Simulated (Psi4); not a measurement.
**TlCl (SMILES [Cl][Tl]) at OMP2/def2-TZVPP (core potential, density fitting for correlation)**

Aim: the vertical ionisation energy of TlCl at OMP2/def2-TZVPP (core potential, density fitting for correlation), from 2 runs. 

The results are computed with Psi4 1.11.

1 further run of the same task is left out (set aside as unsound or not needed).

## Step 1: The molecule

The species is TlCl (2 atoms), meant as a singlet with charge 0. As SMILES, `[Cl][Tl]`. Geometry: the measured bond length.

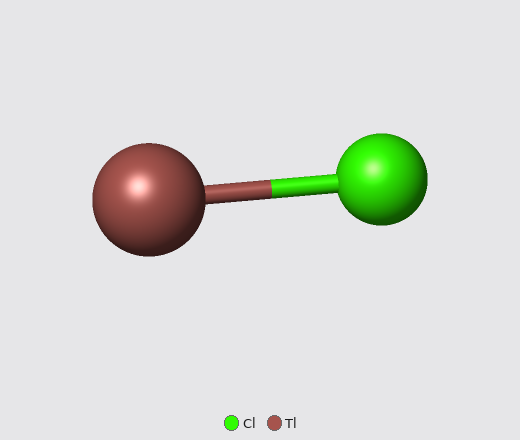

Viewed from a chosen angle; chlorine green, thallium brown.

## Step 2: A single-point energy at OMP2/def2-TZVPP (core potential, density fitting for correlation)

cltl_ase.py reads:

```python
import numpy as np
from ase.calculators.psi4 import Psi4
from ase import Atoms

a = Atoms(['Cl', 'Tl'], positions=[
    [0.000000, 0.000000, 0.000000],
    [0.000000, 0.000000, 2.484826],
])
calc = Psi4(atoms=a, method='omp2', basis='def2-TZVPP', memory='1600MB', num_threads=1, charge=0, multiplicity=1, label='calc')
calc.psi4.set_options({'puream': True, 'e_convergence': 1e-09, 'd_convergence': 1e-08, 'scf_type': 'pk', 'num_frozen_docc': 9})
a.calc = calc

print(f'energy: {a.get_potential_energy():.6f} eV')
```

On the command line:

```bash
$ python cltl_ase.py
```

calc.dat:

```text
[...]
    !!!  WARNING: ECP capability is in beta. Please check occupations closely.  !!!
[...]
  Running in c1 symmetry.
[...]
  Nuclear repulsion =   76.027965020162384
[...]
  Multiplicity = 1
[...]
  Nalpha       = 19
  Nbeta        = 19
[...]
    Number of basis functions: 92
[...]
   @RHF iter   1:  -631.04504476286172   -1.23153e+00   4.06101e-03 ADIIS/DIIS
[...]
   @RHF iter  11:  -631.10791804319263   -1.04592e-11   8.44598e-09 DIIS
[...]
    Orbital Energies [Eh]
    ---------------------
    Doubly Occupied:
       1A   -104.759571     2A    -10.488100     3A     -7.954460
       4A     -7.953880     5A     -7.953880     6A     -5.668532
       7A     -3.495871     8A     -3.495871     9A     -3.489876
      10A     -1.015140    11A     -0.872076    12A     -0.872076
      13A     -0.866121    14A     -0.866121    15A     -0.859831
      16A     -0.515847    17A     -0.406703    18A     -0.406703
      19A     -0.357551
[...]
  @RHF Final Energy:  -631.10791804319263
   => Energetics <=
    Nuclear Repulsion Energy =             76.0279650201623838
    One-Electron Energy =               -1089.6753500519832869
    Two-Electron Energy =                 382.5394669886283623
    Total Energy =                       -631.1079180431925124
[...]
 Multipole Moments:
 ------------------------------------------------------------------------------------
     Multipole            Electronic (a.u.)      Nuclear  (a.u.)        Total (a.u.)
 ------------------------------------------------------------------------------------
 L = 1.  Multiply by 2.5417464519 to convert [e a0] to [Debye]
 Dipole X            :          0.0000002            0.0000000            0.0000002
 Dipole Y            :         -0.0000005            0.0000000           -0.0000005
 Dipole Z            :         55.6470554          -53.8212269            1.8258285
 Magnitude           :                                                    1.8258285
[...]
	Warning: cc_lambda option is changed to TRUE
	For this residual convergence, default PCG convergence is:     1.00e-07
[...]
	DF-MP2 Total Energy (a.u.)         :  -631.65937118815361
[...]
	DF-MP2 Total Energy (a.u.)         :  -631.66843907849795
[...]
	DF-OMP2 Total Energy (a.u.)        :  -631.66843907851046
[...]
```

The script printed:

```text
energy: -17188.573735 eV
```

It took 35 s on 1 thread of Intel Xeon Platinum 8375C at 2.90GHz (Ice Lake), shared host; peak memory 0.37 GiB.

## Step 3: The doublet cation

cltl.inp reads:

```
memory 1600 mb

molecule {
  1 2
  Cl     0.000000     0.000000     0.000000
  Tl     0.000000     0.000000     2.484826
  symmetry c1
  no_reorient
  no_com
}

set {
  basis           def2-TZVPP
  reference       uhf
  puream          true
  e_convergence   1e-09
  d_convergence   1e-08
  scf_type        pk
  num_frozen_docc 9
  maxiter         200
}

energy_value = energy('omp2')
print_variables()
```

On the command line:

```bash
$ psi4 cltl.inp cltl.out -n 1
```

cltl.out:

```text
[...]
    !!!  WARNING: ECP capability is in beta. Please check occupations closely.  !!!
[...]
  Running in c1 symmetry.
[...]
  Nuclear repulsion =   76.027965020162384
[...]
  Multiplicity = 2
[...]
  Nalpha       = 19
  Nbeta        = 18
[...]
    Number of basis functions: 92
[...]
   @UHF iter   1:  -630.69833506855366   -8.08771e-01   3.23427e-03 DIIS/ADIIS
[...]
   @UHF iter  20:  -630.78843789255791   -3.75167e-12   5.15247e-09 DIIS
[...]
   @S^2 Observed:                8.019961184E-01
[...]
    Orbital Energies [Eh]
    ---------------------
    Alpha Occupied:
       1A   -105.078034     2A    -10.803700     3A     -8.286065
       4A     -8.265761     5A     -8.265761     6A     -5.921685
       7A     -3.747738     8A     -3.746461     9A     -3.746461
      10A     -1.337743    11A     -1.123593    12A     -1.121162
      13A     -1.121162    14A     -1.119372    15A     -1.119372
      16A     -0.811963    17A     -0.692807    18A     -0.692807
      19A     -0.650655
    Alpha Virtual:
      20A     -0.174757    21A     -0.174757    22A     -0.115947
      23A     -0.014978    24A     -0.014978    25A      0.001638
[...]
  @UHF Final Energy:  -630.78843789255791
   => Energetics <=
    Nuclear Repulsion Energy =             76.0279650201623838
    One-Electron Energy =               -1079.3248786665271837
    Two-Electron Energy =                 372.5084757538069198
    Total Energy =                       -630.7884378925579085
  UHF NO Occupations:
  HONO-2 :   17  A 1.9974062
  HONO-1 :   18  A 1.9774894
[...]
 Multipole Moments:
 ------------------------------------------------------------------------------------
     Multipole            Electronic (a.u.)      Nuclear  (a.u.)        Total (a.u.)
 ------------------------------------------------------------------------------------
 L = 1.  Multiply by 2.5417464519 to convert [e a0] to [Debye]
 Dipole X            :          0.0000002            0.0000000            0.0000002
 Dipole Y            :         -0.0000000            0.0000000           -0.0000000
 Dipole Z            :        -94.1385250           98.6084528            4.4699278
 Magnitude           :                                                    4.4699278
[...]
	Warning: cc_lambda option is changed to TRUE
	For this residual convergence, default PCG convergence is:     1.00e-07
[...]
	DF-SCS-MP2 Total Energy (a.u.)     :  -631.25867088304199
	DF-SOS-MP2 Total Energy (a.u.)     :  -631.23890655299283
[...]
	DF-SCS-OMP2 Total Energy (a.u.)    :  -631.26697160414085
	DF-SOS-OMP2 Total Energy (a.u.)    :  -631.21087755371468
	DF-SCS(N)-OMP2 Total Energy (a.u.) :  -631.07781468180065
[...]
	DF-OMP2 Total Energy (a.u.)        :  -631.30761979540284
[...]
```

Run time: 72 s. Hardware: 1 thread of Intel Xeon Platinum 8375C at 2.90GHz (Ice Lake), shared host; peak memory 0.34 GiB.

## Step 4: Results

At OMP2/def2-TZVPP (core potential, density fitting for correlation), 9 core orbitals frozen:

| quantity | value |
| --- | --- |
| singlet TlCl: total energy | -631.66844 Eh |
| singlet TlCl: HOMO energy (Hartree–Fock orbitals) | -9.73 eV |
| singlet TlCl: LUMO energy (Hartree–Fock orbitals) | 0.46 eV |
| singlet TlCl: HOMO–LUMO gap (Hartree–Fock orbitals) | 10.19 eV |
| singlet TlCl: correlation energy (9 core orbitals frozen) | -560.5 mEh |
| doublet cation: total energy | -631.30762 Eh |
| doublet cation: HOMO energy (Hartree–Fock orbitals) (highest over α and β) | -17.71 eV |
| doublet cation: LUMO energy (Hartree–Fock orbitals) (lowest over α and β) | -7.67 eV |
| doublet cation: correlation energy (9 core orbitals frozen) | -519.2 mEh |
| doublet cation: ⟨S²⟩ of the reference determinant | 0.802 |
| vertical ionisation energy (to the doublet cation) | 9.818 eV |

In words: The vertical ionisation energy comes to 9.82 eV (947 kJ/mol).
